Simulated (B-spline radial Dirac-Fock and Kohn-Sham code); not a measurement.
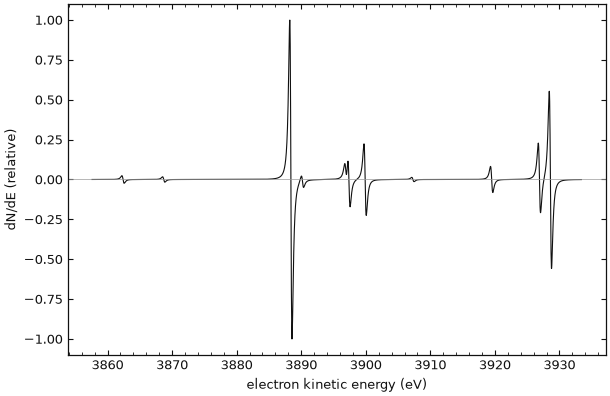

**Figure.** The Auger multiplet of an M5 hole with both final holes in N67, broadened by 0.60 eV full width and differentiated. Kinetic energies count from the vacuum level; very weak lines are left out. Lines are named by their largest jj component, which in light atoms can differ from the customary names. System: neutral meitnerium in the configuration [Rn] 5f14 6d7 7s1 7p1, which is not the ground configuration. The calculation used Dirac–Fock ΔSCF energies in intermediate coupling of the two holes, Coulomb rates, valence shells as spectators (a B-spline radial code).

What can be read from it?

The strongest line is M5-N6N7 J=6 at 3.8884 keV (41 % of the multiplet), followed by M5-N7N7 J=6 at 3.9286 keV (23 %), M5-N6N7 J=5 at 3.8999 keV (9.3 %), M5-N7N7 J=4 at 3.9269 keV (9.1 %). The lines shown span 3.862 keV to 3.929 keV.
